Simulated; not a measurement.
# From LDA to G0W0: ZrSe2/ZrSe2 (1T multilayer), part 2 of 2

Wanted: the gap of ZrSe2/ZrSe2 (1T multilayer) with a many-body correction, and the time that it takes.

LDA, then G0W0 on it, plane waves, PAW. Known limits of the many-body steps: finite bands, screening cutoff and k mesh; no spin-orbit coupling in G0W0; screening cutoff under 40 eV in some runs.

So far. Step 2 (Relaxing the structure): The program's warnings for this run: xc potential rough in thin density. Step 3 (Bands along the symmetry lines): Over mesh and path the gap is 0.169 eV, from k = Γ to k = (0.500, 0.000, 0.000). The least direct gap found is 0.954 eV, at k = Γ. The program's warnings for this run: xc potential rough in thin density.

In doubt: masses and optical values from hybrid runs of this build are listed as unsure (in some of the runs), which bears on the screening that GW takes from such a start.

### 4. The quasiparticle correction

G0W0 replaces the xc potential by a self-energy built once from the orbitals of the start. Levels are corrected in the window of bands that the input names, at points of the mesh.

This step: G0W0 on LDA, plane waves, PAW.

Input file input.yaml:

```yaml
crystal:
  lattice:
    - [3.7124920231, 0.0, 0.0]
    - [-1.8562460115, 3.2151124033, 0.0]
    - [0.0, 0.0, 41.4]
  atoms:
    - { symbol: Zr, position: [0.0, 0.0, 0.4281324749] }
    - { symbol: Se, position: [0.3333333333, 0.6666666667, 0.4661134961] }
    - { symbol: Se, position: [0.6666666667, 0.3333333333, 0.3903370596] }
    - { symbol: Zr, position: [0.0, 0.0, 0.5718675251] }
    - { symbol: Se, position: [0.3333333333, 0.6666666667, 0.6096629404] }
    - { symbol: Se, position: [0.6666666667, 0.3333333333, 0.5338865039] }
  periodic: [true, true, false]
kpoints:
  mp_grid: { grid: [6, 6, 1] }
hamiltonian:
  xc: lda
scf:
  occupations: { method: fixed }
  convergence: { dr2_threshold: 1.0e-10 }
gw:
  n_empty_bands: 588
  ecut_chi: 65.0
  qp_bands: [v2, c2]
  qp_kpoints: band_edges
  screening: { model: contour_deformation }
```

On the command line:

```sh
> dft run input.yaml --threads 4 --pin off --max-ram 17510MiB --backend cpu --events-out ev --progress --plain --runs-dir out
```

Numbers of over 12 decimals in the logs are rounded to 6 here.

What it wrote:

```text
[...]
Crystal: 6 atoms, lattice volume = 494.154 Å³
Basis set: ecut = 420 eV, 9715 PW (Γ)
Bands: 53, of which v1, the nominal top of the filled ones, is band 44 counted from 1 (43 counted from 0)
Symmetry: 12 space group operations
[...]
k-points: 7 of 36
[...]
SCF iter   1: F=—  HF=-29695.842466 eV  |F-HF|=—  |Δ(HF+E_count)|=         —  Δρ=2.56e-3  dr2=3.02e-2  ethr=1.77e-3  ⟨swp⟩=5.9  Hψ=1362  notcnv=0  defer=46
[...]
SCF iter  11: F=-29695.836354 eV  HF=-29695.836354 eV  |F-HF|=7.13e-10  |Δ(HF+E_count)|=  3.27e-11  Δρ=5.62e-8  dr2=3.26e-11  ethr=1.00e-12  ⟨swp⟩=20.7  Hψ=1883  notcnv=0
SCF 1 converged in 11 iterations: F = -29695.836354 eV  dr2 = 3.26e-11
[...]
G₀W₀ screening: q 1/7
[... further progress lines ...]
SCF converged after 11 iterations
Free energy (F): -29695.836354 eV
[...]
Internal energy: -29695.836354 eV  (E = F + TS)
E sigma→0 (E₀):  -29695.836354 eV
Fermi energy:    -5.637556 eV
[...]
--- Band table (eV; the first three rows and the last of 7) ---
  k-point 0: bands = [... 40 lower, -5.7850, -5.7850, -5.6376, -5.6376, -4.6842, -4.6842, -4.6614, -4.6614, ... 5 higher]
  k-point 1: bands = [... 40 lower, -6.7749, -6.5323, -6.3598, -6.1211, -4.7426, -4.7244, -3.8701, -3.8408, ... 5 higher]
  k-point 2: bands = [... 40 lower, -7.3191, -6.9492, -6.7314, -6.6583, -5.2662, -5.1549, -3.2720, -3.1998, ... 5 higher]
  k-point 6: bands = [... 40 lower, -8.0487, -7.8456, -7.8456, -7.5993, -3.8723, -3.8371, -3.4486, -3.4486, ... 5 higher]
--- G₀W₀: contour deformation, 8 samples at zero and on the imaginary axis and 2 off it, 36 q-points, 588 empty bands' worth ---
  eigenvalues of the whole cell's RPA ε∞ on this k-mesh (on a slab, of 1 + 4πα/V) = 1.2506, 9.1702, 9.1702; static W/v taken at q = 0 is 0.270904
  bands read: the sum over 632 bands ends inside a degenerate multiplet in 1 slot, whose members it reads at an even weight; the widest, k=0: bands 632 to 633 (counted from 1) at 1/2 each
  gw.qp_kpoints: band_edges: 4 of 7 stored k-points solved, in 1 pass; an edge of the gap read off the rows below is read off those points alone
    valence top: of the k-points left out ik 4 came nearest to being solved in a further pass, in band 44 (counted from 1, as in the quasiparticle table): it holds the edge there only if its correction is more favourable than any solved in that band by at least 0.892 eV; those differ by 0.107 eV
    conduction bottom: of the k-points left out ik 5 came nearest to being solved in a further pass, in band 45 (counted from 1, as in the quasiparticle table): it holds the edge there only if its correction is more favourable than any solved in that band by at least 0.858 eV; those differ by 0.136 eV
    ik  band        ε_KS         Σx   Σc(E_QP)       V_xc       Z   E_QP_lin       E_QP  E_QP is
     0    43     -5.6376   -17.5723     1.3919   -16.1854  0.7094    -5.6326    -5.6326  root
     0    44     -5.6376   -17.5723     1.3919   -16.1854  0.7094    -5.6326    -5.6326  root
     0    45     -4.6842   -10.6585    -4.8590   -16.2638  0.6902    -3.8917    -3.9379  root
     0    46     -4.6842   -10.6585    -4.8590   -16.2638  0.6902    -3.8917    -3.9379  root
     1    43     -6.3598   -16.8406     1.1407   -15.7374  0.7003    -6.3224    -6.3223  root
     1    44     -6.1211   -17.0313     1.5909   -15.4120  0.7010    -6.1496    -6.1495  root
     1    45     -4.7426   -10.4129    -4.6195   -15.7186  0.6918    -4.0192    -4.0563  root
     1    46     -4.7244   -10.5384    -4.5726   -15.8021  0.6930    -3.9954    -4.0333  root
     2    43     -6.7314   -17.2930     1.6732   -15.5638  0.6959    -6.7876    -6.7873  root
     2    44     -6.6583   -17.2246     1.8262   -15.3421  0.6919    -6.7146    -6.7147  root
     2    45     -5.2662   -10.1280    -4.2297   -14.9861  0.7002    -4.6107    -4.6378  root
     2    46     -5.1549   -10.3662    -4.1984   -15.2046  0.6986    -4.4857    -4.5149  root
     3    43     -6.9233   -17.1130     1.9249   -15.0934  0.6883    -7.0187    -7.0180  root
     3    44     -6.6708   -17.6115     1.9102   -15.5992  0.6982    -6.7733    -6.7728  root
     3    45     -5.4693   -10.2985    -4.0165   -14.9249  0.7016    -4.8351    -4.8593  root
     3    46     -5.3366   -10.5807    -4.0022   -15.2087  0.7002    -4.6835    -4.7108  root
```

The job ended after 7.9 min (4 threads of Arm Neoverse V1, shared host; peak memory 4.8 GiB).

Numbers from this step:

```yaml
bands_summed: 632
plane_waves_in_the_screening_matrix: 625
q_points_in_the_mesh: 36
g0w0_gap_over_the_corrected_points: 0.7732 eV
k_of_the_valence_top: 0, 0, 0
k_of_the_conduction_bottom: 0, -0.5, 0
starting_gap_on_the_mesh: 0.1683 eV
z_at_the_valence_top: 0.7094
z_at_the_conduction_bottom: 0.7016
least_direct_g0w0_gap_over_the_corrected_points: 1.695 eV
```

Over 4 of 7 irreducible mesh points the G0W0 gap is 0.773 eV, from k = Γ to k = (0.000, -0.500, 0.000). The LDA gap of this run on the mesh is 0.168 eV. The two states that bound the G0W0 gap lie that far apart at the start, so the correction of the gap is 0.773 − 0.168 = +0.605 eV. The start of this run differs from the step before in occupations.

Labels follow the order of the start: v1 is the top filled band, c1 the lowest empty one; levels that stay degenerate share a row, the window can cut a multiplet, doubted levels are not marked in this list, bands outside the window were not corrected, and the list may be a part of the corrected levels. Levels before and after the correction, in eV, zero at the valence-band top of each column:

```tsv
	conduction bottom	valence top
Kohn-Sham	0.17	0.00
G0W0	0.77	0.00
```

```tsv
	level	occupation	energy (eV)
Kohn-Sham	Γ v2-v1	2	0.000
Kohn-Sham	Γ c1-c2	0	0.953
Kohn-Sham	(0 -0.5 0) v2	2	-1.286
Kohn-Sham	(0 -0.5 0) v1	2	-1.033
Kohn-Sham	(0 -0.5 0) c1	0	0.168
Kohn-Sham	(0 -0.5 0) c2	0	0.301
G0W0	Γ v2-v1	2	0.000
G0W0	Γ c1-c2	0	1.695
G0W0	(0 -0.5 0) v2	2	-1.385
G0W0	(0 -0.5 0) v1	2	-1.140
G0W0	(0 -0.5 0) c1	0	0.773
G0W0	(0 -0.5 0) c2	0	0.922
```

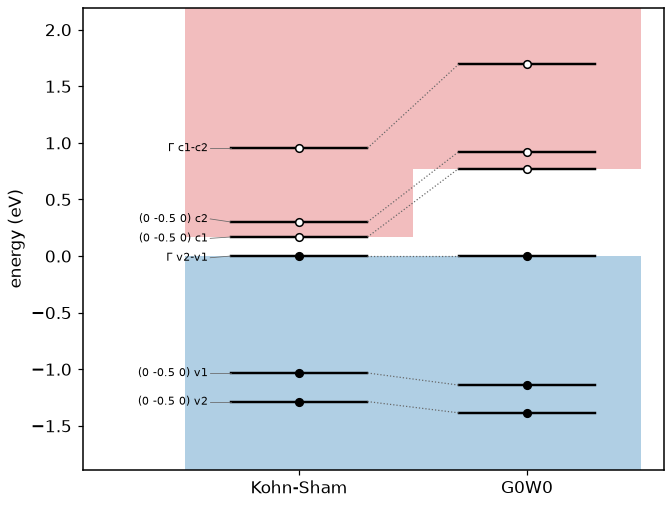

Levels before and after the correction. Shaded: valence and conduction bands. Filled marks are occupied levels, open marks empty ones.

The parts of the quasiparticle energy for the two states that bound the G0W0 gap, in eV on the run's own scale (QP = start + Σx + Σc − Vxc, with Σc at the quasiparticle energy):

```tsv
edge	k	band	start	Σx	Σc	Vxc	Z	QP
valence top	Γ	43	−5.638	−17.572	1.392	−16.185	0.709	−5.633
conduction bottom	(0.000, -0.500, 0.000)	45	−5.469	−10.299	−4.016	−14.925	0.702	−4.859
```

### 5. Spin-orbit coupling

This run has two-component orbitals with spin-orbit coupling.

This step: DFT, LDA with spin-orbit coupling, plane waves, PAW.

input.yaml, the sections that differ from step 4:

```yaml
kpoints:
  mp_grid: { grid: [6, 6, 1] }
  band_path:
    path: [[0.0, 0.0, 0.0], [0.5, 0.0, 0.0], [0.3333333333, 0.3333333333, 0.0]]
    npoints: 1
scf:
  occupations: { method: fermi_dirac, width: 0.02 }
  n_extra_bands: 12
magnetization:
  noncollinear: true
  spin_orbit: true
output:
  eigenvalues: true
  forces: true
  stress: true
# crystal, hamiltonian: as in step 4
# gw: removed
```

What it wrote:

```text
[...]
non-collinear run that drives no moment, with spin-orbit: no starting moment large enough to seed its density (crystal.atoms[].spin), no starting occupations that ask for one, no magnetisation constraint and no magnetic field, so the semilocal B_xc is pinned to zero
Crystal: 6 atoms, lattice volume = 494.154 Å³
Basis set: ecut = 420 eV, 9715 PW (Γ)
Bands: 100, of which v1, the nominal top of the filled ones, is band 88 counted from 1 (87 counted from 0)
Symmetry: 12 space group operations + 12 with time reversal
[...]
k-points: 7 of 36
Projection manifold: j_resolved (fully-relativistic pseudo-atomic orbitals)
[...]
SCF iter   1: F=—  HF=-29699.235383 eV  |F-HF|=—  |Δ(HF+E_count)|=         —  Δρ=2.13e-2  dr2=3.31e0  dr2_m=0.00e0 (ungated)  ethr=3.10e-3  |M|=0.00e0 ∫|m|=0.00e0 μB  |m|>n=0.0e0 m-floor=0.0e0 τ_xc=0.0e0  β_m=0.30  ⟨swp⟩=10.3  Hψ=2095  notcnv=0
[...]
spin=Noncollinear: Resta preconditioning applied to the charge; magnetization (m_x, m_y, m_z) channels mix plain (no charge-response kernel on spin).
SCF iter   2: F=—  HF=-29698.460990 eV  |F-HF|=—  |Δ(HF+E_count)|=   7.74e-1  Δρ=1.23e-2  dr2=1.05e0  dr2_m=0.00e0 (ungated)  ethr=3.10e-3  |M|=0.00e0 ∫|m|=0.00e0 μB  |m|>n=0.0e0 m-floor=0.0e0 τ_xc=0.0e0  β_m=0.46  ⟨swp⟩=2.6  Hψ=530  notcnv=0  defer=38
[...]
SCF iter  11: F=-29698.104312 eV  HF=-29698.104312 eV  |F-HF|=1.39e-8  |Δ(HF+E_count)|=   4.13e-8  Δρ=1.25e-6  dr2=1.12e-8  dr2_m=0.00e0 (ungated)  ethr=1.14e-10  |M|=0.00e0 ∫|m|=0.00e0 μB  |m|>n=0.0e0 m-floor=0.0e0 τ_xc=0.0e0  ⟨swp⟩=17.0  Hψ=1951  notcnv=0
SCF 1 converged in 11 iterations: F = -29698.104312 eV  dr2 = 1.12e-8
[...]
SCF converged after 11 iterations
Magnetization: |M| = 0.0000 μB,  M = (+0.0000, +0.0000, +0.0000) μB
Absolute magnetization: 0.0000 μB (∫|m|)
  site 0: m = (+0.0000, +0.0000, +0.0000) μB, |m| = 0.0000 μB  (R = 1.09 Å)
  site 1: m = (+0.0000, +0.0000, +0.0000) μB, |m| = 0.0000 μB  (R = 1.10 Å)
  site 2: m = (+0.0000, +0.0000, +0.0000) μB, |m| = 0.0000 μB  (R = 1.09 Å)
  site 3: m = (+0.0000, +0.0000, +0.0000) μB, |m| = 0.0000 μB  (R = 1.09 Å)
  site 4: m = (+0.0000, +0.0000, +0.0000) μB, |m| = 0.0000 μB  (R = 1.09 Å)
  site 5: m = (+0.0000, +0.0000, +0.0000) μB, |m| = 0.0000 μB  (R = 1.10 Å)
Free energy (F): -29698.104312 eV
[...]
Internal energy: -29698.101846 eV  (E = F + TS)
E sigma→0 (E₀):  -29698.103079 eV
Entropy (-TS):   -0.002467 eV (-0.411 meV/atom)
Fermi energy:    -5.490174 eV
[...]
--- Forces (eV/Å), atoms counted from 1 ---
  atom   1  Zr     0.00000000     0.00000000     0.00469210
  atom   2  Se     0.00000000    -0.00000000     0.02346154
  atom   3  Se    -0.00000000     0.00000000    -0.02582041
  atom   4  Zr    -0.00000000    -0.00000000    -0.00469210
  atom   5  Se     0.00000000    -0.00000000     0.02582041
  atom   6  Se    -0.00000000     0.00000000    -0.02346154
  max |Σ_I F_I| component: 7.01e-18 eV/Å
--- 2D stress c σ (N/m, compression-positive) ---
       -0.210944       0.000000       0.000000
        0.000000      -0.210944       0.000000
        0.000000       0.000000       0.000000
  P = ½ c Tr σ = -0.2109 N/m
--- Band table (eV; the first three rows and the last of 7) ---
  k-point 0: bands = [... 84 lower, -5.6300, -5.6300, -5.4794, -5.4794, -4.6812, -4.6812, -4.6739, -4.6739, ... 8 higher]
  k-point 1: bands = [... 84 lower, -6.3889, -6.3889, -6.0768, -6.0768, -4.7366, -4.7366, -4.7193, -4.7193, ... 8 higher]
  k-point 2: bands = [... 84 lower, -6.8287, -6.8287, -6.5673, -6.5673, -5.2602, -5.2602, -5.1501, -5.1501, ... 8 higher]
  k-point 6: bands = [... 84 lower, -7.8166, -7.8166, -7.5975, -7.5975, -3.8654, -3.8654, -3.8308, -3.8308, ... 8 higher]
```

It took 42 s on 4 threads; peak memory 3 GiB; 2.8 min of CPU time.

This step gave:

* gap: 0.01564 eV
* valence top at: Γ
* conduction bottom at: M
* least direct gap: 0.7982 eV
* cell height: 41.4 Å
* thickness between outer atoms: 9.080 Å
* ionisation potential (top face): 5.479 eV
* electron affinity (top face): 5.464 eV

Over mesh and listed points the gap is 0.016 eV, from k = Γ to k = (0.500, 0.000, 0.000). The least direct gap found is 0.798 eV, at k = Γ. A gap this narrow can be one between bands that have crossed; their order was not checked. It is no wider than five times the smearing of 0.02 eV. LDA+SOC against LDA: 0.016 − 0.169 = −0.153 eV, with the same mesh, set of files (read in its fully relativistic form for the spin-orbit run) and cutoff, and both edges at the same k points. The spin-orbit run sees mesh and listed points alone, so its gap is an upper bound: the coupling can move an edge off these points, and the change over the zone, its sign included where it is small, is not known. The order of the bands was not checked, so with a gap cut this far they may have crossed.

### 6. Side by side

Each gap is the least one over the points named; times are wall times on shared hosts, not benchmarks. A G0W0 time includes the run's own self-consistent start. Runs with listed points see these and the mesh alone, so an edge that moves elsewhere is missed. Rows marked * are further runs, not shown as steps, whose inputs differ from the G0W0 step on the same start in the columns given; solver thresholds can differ too. Symmetry makes (0.500, 0.000, 0.000) and (0.000, -0.500, 0.000) one point.

```tsv
level	mesh	files, cutoff	bands summed, screening	points	gap (eV)	valence top	conduction bottom	least direct gap (eV)	time
LDA	6×6×1	soft_2 PAW, 420 eV	-	mesh and path	0.169	Γ	(0.500, 0.000, 0.000)	0.954	7.8 s
LDA+SOC	6×6×1	soft_2 PAW, 420 eV	-	mesh and listed points	0.016	Γ	(0.500, 0.000, 0.000)	0.798	42 s
G0W0@LDA*	6×6×1	soft_2 PAW, 420 eV	286, 36 eV	4 of 7 irreducible mesh points	0.682	Γ	(0.000, -0.500, 0.000)	1.613	1.8 min
G0W0@LDA	6×6×1	soft_2 PAW, 420 eV	632, 65 eV	4 of 7 irreducible mesh points	0.773	Γ	(0.000, -0.500, 0.000)	1.695	7.9 min
```

### 7. Outcome

| Item | Value |
| --- | --- |
| LDA gap over mesh and path | 0.169 eV, from k = Γ to k = (0.500, 0.000, 0.000) |
| G0W0@LDA gap over 4 of 7 irreducible mesh points | 0.773 eV, from k = Γ to k = (0.000, -0.500, 0.000) |
| LDA+SOC gap over mesh and listed points | 0.016 eV |
| GW settings | 6×6×1 mesh, 588 empty bands, screening to 65 eV |
| known limits | finite bands, screening cutoff and k mesh; no spin-orbit coupling in G0W0; screening cutoff under 40 eV in some runs |

**Reading.** Over 4 of 7 irreducible mesh points the G0W0 gap is 0.773 eV, from k = Γ to k = (0.000, -0.500, 0.000). The LDA gap of this run on the mesh is 0.168 eV. The two states that bound the G0W0 gap lie that far apart at the start, so the correction of the gap is 0.773 − 0.168 = +0.605 eV. The valence state moves by −5.633 − (−5.638) = +0.005 eV and the conduction state by −4.859 − (−5.469) = +0.610 eV, on the run's own scale; with 286 bands the edge states move by +0.313 and +0.827 eV, so the split between the edges depends on the bands and cutoff. Both edges that LDA shows over mesh and path lie at k points where levels were corrected. Levels at other points were not corrected, so a lower G0W0 gap elsewhere in the zone is not ruled out. From 286 bands and 36 eV to 632 bands and 65 eV the gap moves by 0.773 − 0.682 = +0.091 eV; bands and screening cutoff rise together, so their parts are not told apart. Two runs can't test a law of convergence, so the limit is not known. G0W0 on other starts in this series, not shown as steps and not all at these settings: 1.101 eV on HSE06 (6×6×1, soft_2 PAW, 317 bands, 39 eV). LDA+SOC against LDA: 0.016 − 0.169 = −0.153 eV, with the same mesh, set of files (read in its fully relativistic form for the spin-orbit run) and cutoff, and both edges at the same k points. The spin-orbit run sees mesh and listed points alone, so its gap is an upper bound: the coupling can move an edge off these points, and the change over the zone, its sign included where it is small, is not known. The order of the bands was not checked, so with a gap cut this far they may have crossed. What spin-orbit coupling does to the G0W0 levels was not computed, so no sum with the G0W0 gap is formed. The G0W0 runs are scalar-relativistic. No pair of G0W0 runs that differ in the mesh alone is shown (6×6×1 is a supercell whose nearest images lie 22 Å apart), so the error from the mesh is not known here. G0W0 is shown with one set of atomic data (soft_2 PAW), so the error from the files is not known here. A screening cutoff under 40 eV is crude: G0W0@LDA with 286 bands at 36 eV.

[Paths, hosts, dates, memory and timing lines, banners, echoed tables and standing remarks are left out of the program output.]

[Logs are printed without paths, hosts, clocks, repeated set-up lines and the standing remarks that a program may print on its own settings, such as how far it seeks lower states.]

[Runs of the session that timed out or met a known fault of the program may be left out.]

[Cells called generated may have been cut or substituted from an entry of the Crystallography Open Database or the Materials Project.]

[Hosts, paths, dates, database ids (printed as entryN), source tags and the programs' standing remarks are cut or masked in the printed files.]
